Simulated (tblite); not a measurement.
**C2H8AlAs: energy and gradient calculation**

The run: energy and gradient calculation of C2H8AlAs, multiplicity 3, SMILES C[CH2][AlH][AsH2]. Method and program: GFN2-xTB, R-SCC (tblite 0.8.0).

The geometry is that of the parent species in another charge or spin state. The geometry comes from this level: GFN2-xTB.

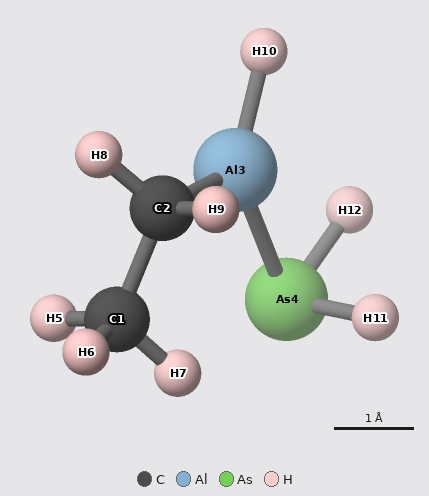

**Figure 1.** The input geometry (ball-and-stick view, seen at a tilt; atoms are numbered from 1 in the order of the input). Sticks mark near contacts.

Results in brief

- outcome: converged
- total energy: −11.628733 hartree
- basis functions: 34
- largest force: 1.976 eV/Å
- dipole moment: 1.88 D
- hardware: 1 thread of Intel Xeon @ 2.50GHz (Skylake/Cascade Lake), 189 GiB of memory available, shared host
- peak memory: 0.067 GiB

Also noted for this run: no spin polarisation.

The input (run.py)
```python
# GFN2-xTB energy and gradient
import json
import numpy as np
from tblite.interface import Calculator

symbols = ["C", "C", "Al", "As", "H", "H", "H", "H", "H", "H", "H", "H"]
numbers = np.array([6, 6, 13, 33, 1, 1, 1, 1, 1, 1, 1, 1])
positions = np.array([  # bohr
    [-1.881392, 2.524466, 0.008107],
    [0.455348, 1.820694, 1.593814],
    [2.047915, -1.189450, -0.076421],
    [-0.192242, -3.813770, -3.041590],
    [-1.308730, 3.235003, -1.841009],
    [-3.037829, 3.965080, 0.919730],
    [-3.071731, 0.859466, -0.311862],
    [1.692684, 3.480403, 1.749716],
    [-0.163386, 1.436249, 3.542065],
    [4.799659, -1.864612, 0.757100],
    [-1.354612, -4.862076, -0.633739],
    [2.014335, -5.591473, -2.665931],
])

tb = Calculator("GFN2-xTB", numbers, positions, charge=0, uhf=2)
tb.set("verbosity", 0)
tb.set("accuracy", 0.1)
sp = tb.singlepoint()

print(f"E(total): {sp.get('energy') * 627.5095:.8f} kcal/mol")
eps = np.atleast_2d(sp.get("orbital-energies")) * 27.211386
occ = np.atleast_2d(sp.get("orbital-occupations"))
filled = occ.sum(axis=0) if eps.shape[0] == 1 else occ[0]
homo = np.nonzero(filled > 0.5)[0].max()
print(f"HOMO {eps[0, homo]:.4f} eV")
if homo + 1 < eps.shape[1]:
    print(f"LUMO {eps[0, homo + 1]:.4f} eV, gap {eps[0, homo + 1] - eps[0, homo]:.4f} eV")
mu = sp.get("dipole") * 2.541746
print(f"Dipole moment: {np.linalg.norm(mu):.4f} D, components " + " ".join(f"{c:.4f}" for c in mu))
q = sp.get("charges")
g = sp.get("gradient")
print("atom     charge      dE/dx        dE/dy        dE/dz   (Eh/bohr)")
for i, s in enumerate(symbols):
    print(f"{s:<2}{i + 1:<3} {q[i]:9.4f} {g[i, 0]:12.7f} {g[i, 1]:12.7f} {g[i, 2]:12.7f}")
print(f"gradient norm {np.linalg.norm(g):.6f} Eh/bohr")
out = {k: np.asarray(sp.get(k)).tolist() for k in ("energy", "gradient", "charges", "dipole", "orbital-energies", "orbital-occupations")}
out.update(symbols=symbols, positions=(positions * 0.529177210903).tolist())
json.dump(out, open("results.json", "w"))
```

Launched with:
```bash
python run.py
```

What the program printed
```
E(total): -7297.14074339 kcal/mol
HOMO -6.0348 eV
LUMO -5.3401 eV, gap 0.6947 eV
Dipole moment: 1.8826 D, components -1.8645 -0.0292 -0.2586
atom     charge      dE/dx        dE/dy        dE/dz   (Eh/bohr)
C 1     -0.0991   -0.0007560    0.0016320    0.0001062
C 2     -0.1473    0.0180033   -0.0160646   -0.0038983
Al3      0.2604   -0.0158264   -0.0040060   -0.0065852
As4      0.0534    0.0288391   -0.0007433    0.0253828
H 5      0.0428   -0.0006401    0.0001090   -0.0000763
H 6      0.0381   -0.0006457   -0.0009989   -0.0006803
H 7      0.0503   -0.0002440   -0.0017582   -0.0018705
H 8      0.0305   -0.0024769    0.0036710    0.0036267
H 9      0.0346   -0.0008248    0.0039973    0.0006943
H 10    -0.2150   -0.0108820    0.0062653   -0.0036402
H 11    -0.0159   -0.0011688    0.0046150   -0.0041353
H 12    -0.0328   -0.0133776    0.0032815   -0.0089239
gradient norm 0.054092 Eh/bohr
```

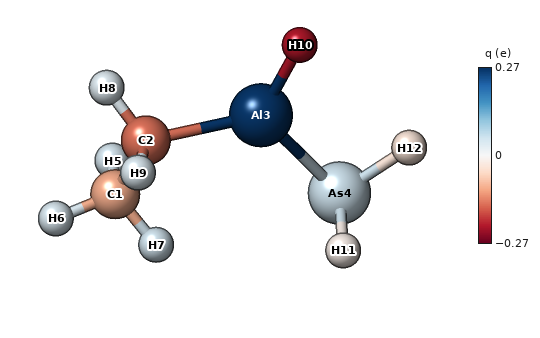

**Figure 2.** Mulliken charges, as the colour of each atom (ball-and-stick view, seen at a tilt; atoms are numbered from 1 in the order of the input). By element: C −0.15 to −0.10, Al +0.26, As +0.05 and H −0.21 to +0.05 e.

The tblite run behind this (12 atoms in its input) took 0.35 s of wall time on one thread of Intel Xeon at 2.5 GHz (Skylake/Cascade Lake). The machine was shared, so the time is rough.
